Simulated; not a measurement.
A series of calculations on WH$_{3}$BrClF$_{3}$

## 1. Relaxation

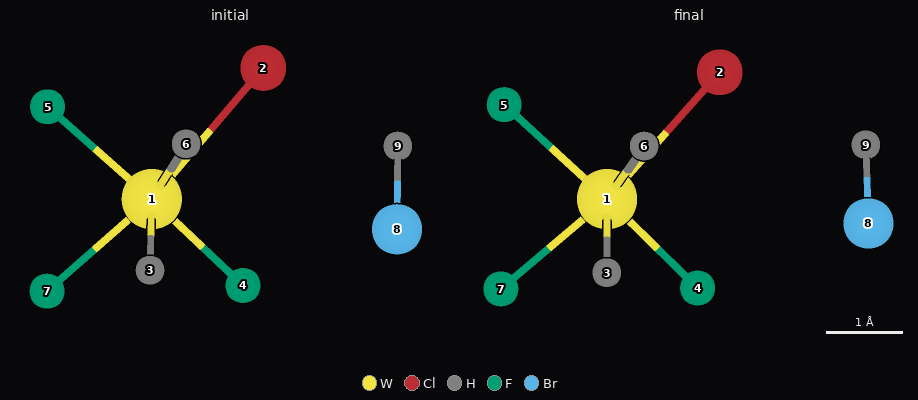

The structure of WH3BrClF3 before (left) and after (right) a relaxation, at one scale.

The picture is a ball-and-stick view, seen at a tilt.

The run was meant to prepare an end point of a later path (reaction) calculation, from a guessed geometry; whether the relaxed structure still is that end point isn't judged here.

The calculation used an electronic-structure code, RKS B3LYP-D4/def2-SVP. (no spin polarisation; force threshold 0.03 eV/Å; at most 50 steps)

Summarise the run.

Answer. After 5 accepted moves (6 points after the start) the energy has fallen by 6.45 kJ/mol. The largest force component goes from 1.1 to 0.015 eV/Å. The line search rejected the trial step at point 5 of the run, counted from 0. The atom that moves furthest after the best rigid fit is Br8 (0.19 Å). Largest moves by element: Br 0.19 Å, H 0.15 Å, F 0.09 Å, Cl 0.07 Å, W 0.06 Å. Some distances before and after: Br8–H9 1.501 → 1.432 Å, W1–Cl2 2.379 → 2.347 Å. Among the angles between lasting bonds that change: F4–W1–F5 151.7° → 154.7°, H3–W1–F4 91.1° → 88.2°.

Limits of the set-up: the start holds two separate molecules, 2.6 Å apart at their closest, whose relative position is a soft coordinate.

## 2. Relaxation

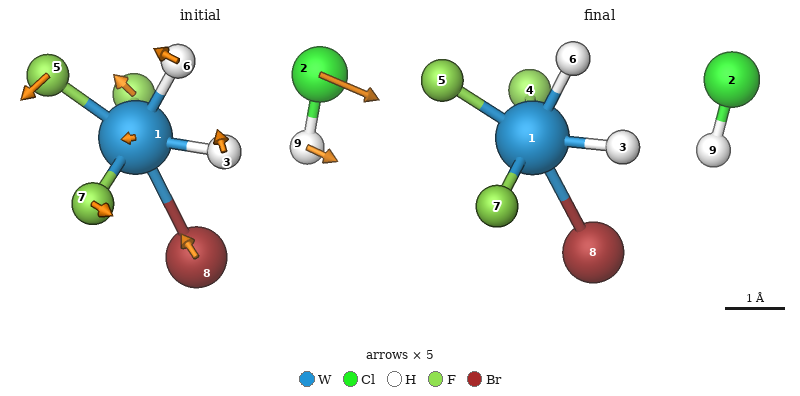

The structure of WH$_{3}$BrClF$_{3}$ before (left) and after (right) a relaxation, at one scale. The orange arrows give the displacements, magnified 5 times.

Style: ball-and-stick. Shown at a tilt.

The run was meant to prepare an end point of a later path (reaction) calculation, from a guessed geometry; whether the relaxed structure still is that end point isn't judged here.

These are results of an electronic-structure code, RKS B3LYP-D4/def2-SVP, not measurements.

The input:
```yaml
crystal:
  periodic: [false, false, false]
  atoms:
    - { symbol: W, position_ang: [-0.022637, 0.347481, -0.332229] }
    - { symbol: Cl, position_ang: [0.644097, 0.112349, 3.189514] }
    - { symbol: H, position_ang: [1.18626, -0.549201, 0.405379] }
    - { symbol: F, position_ang: [-0.984633, 1.466169, 0.765992] }
    - { symbol: F, position_ang: [-1.624844, -0.083969, -1.252067] }
    - { symbol: H, position_ang: [-0.471508, -1.082647, 0.417657] }
    - { symbol: F, position_ang: [0.723869, -0.006157, -1.973887] }
    - { symbol: Br, position_ang: [1.954889, 1.904687, 0.127558] }
    - { symbol: H, position_ang: [1.410807, 1.090486, 2.698283] }
basis:
  gaussian: { orbitals: def2-SVP }
hamiltonian:
  xc: b3lyp
  dispersion: d4
relax:
  f_tol: 0.03
  max_steps: 50
```

Run as
```bash
dft run input.yaml --threads 4 --pin off --max-ram 5120MiB --backend cpu --events-out ev --progress --plain --runs-dir out
```

**What changed between the two?**

The atom that moves furthest after the best rigid fit is Cl2 (0.23 Å). Largest moves by element: Cl 0.23 Å, F 0.14 Å, H 0.12 Å, Br 0.11 Å, W 0.05 Å. Among the contacts that change: W1–Cl2 3.592 → 3.823 Å, W1–Br8 2.559 → 2.514 Å, Cl2–H9 1.336 → 1.296 Å, W1–F7 1.838 → 1.846 Å. Bond angles that change, for instance: F4–W1–H6 96.4° → 91.6°, F4–W1–F7 149.6° → 154.1°, H3–W1–F4 116.1° → 113.7°. The energy falls by 1.02 kcal/mol in 6 accepted moves (7 points after the start). The largest force component goes from 0.79 to 0.029 eV/Å. The line search rejected the trial step at point 2 of the run, counted from 0. The run took 32 s on 4 threads of Arm Neoverse V1, on a shared host, peak memory 0.42 GiB.

Limits of the set-up: the start holds two separate molecules, 2.8 Å apart at their closest, whose relative position is a soft coordinate.

## 3. Path

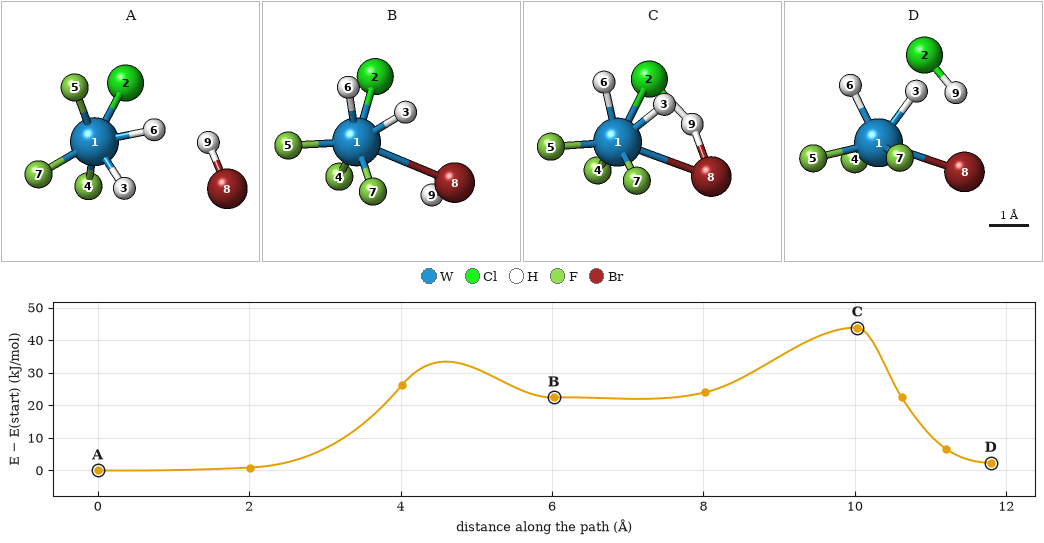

NEB run on WH3BrClF3, made up at the start of WH2ClF3 and HBr. Images are numbered from 0 (start) to 8 (end). Frames A to D are images 0, 3, 5, 8. Style: ball-and-stick. Shown at a tilt.

Method: RKS B3LYP-D4/def2-SVP. Run with 7 movable images; climbing image; force threshold 0.05 eV/Å; iteration limit 60; starting path through a guess of the saddle point.

### What happens along the path, and what is the barrier?

The energy climbs by 43.9 kJ/mol to image 5 and then falls by 41.5 kJ/mol, so the end point sits at +2.3 kJ/mol. The profile has 2 maxima (images 2, 5) with a dip at image 3 (+22.4 kJ/mol), so the process runs in steps. The path has more than one stage, and so few images may leave a stage unresolved. Breaking: Br8–H9 (1.43 → 1.66 at the top → 2.76 Å), W1–Cl2 (2.35 → 2.60 at the top → 3.82 Å). Forming: Cl2–H9 (2.72 → 1.63 at the top → 1.30 Å), W1–Br8 (3.99 → 2.78 at the top → 2.51 Å). The band converged in 33 iterations. The largest component of the band force went from 11 to 0.05 eV/Å. The climbing image converged on the top of the path. Its vibrational analysis gives one imaginary mode (349i cm⁻¹), as a transition state must have.

Limits of the set-up: the start holds two separate molecules, 2.7 Å apart at their closest, whose relative position is a soft coordinate.
